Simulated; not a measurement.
# Which axis? Three views of KLuS₂

KLuS₂, tetragonal, space group P4̄m2 (No. 115), with a = 4.171 Å and c = 7.337 Å. Cell and atoms were relaxed with PBEsol.

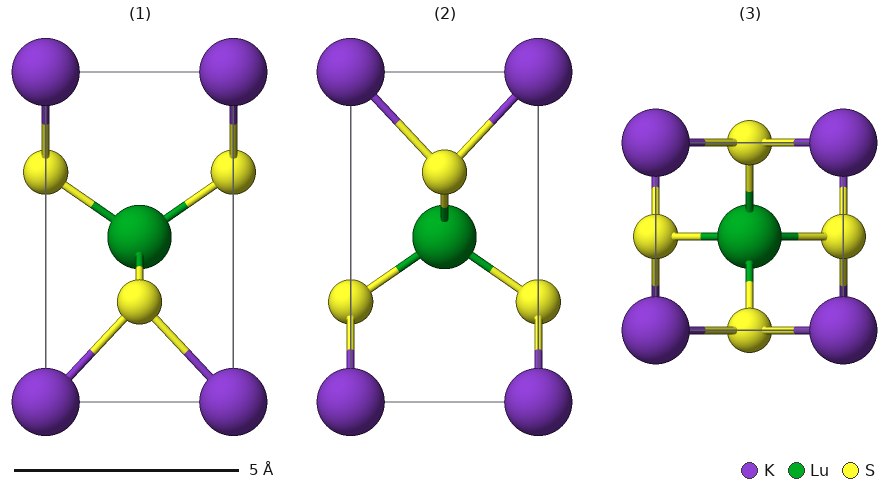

## Questions

1. Which panel looks down c?

## Answers

1. Panel (3). Down c the outline of a tetragonal cell is a square, 4.17 Å on a side. The other two show rectangles of 4.17 by 7.34 Å.

Atoms that lie behind one another merge in such a view: the 13 balls drawn show at 8 places down a, 8 places down b and 9 places down c.

This arrangement was built for the calculation; it isn't taken from a measured crystal.

Run time: 11 s on 2 threads of Intel Xeon Platinum 8488C (Sapphire Rapids), shared host (cell relaxation, PBEsol, KLuS2, 4 atoms, k-mesh 6×6×4, cutoff 420 eV).
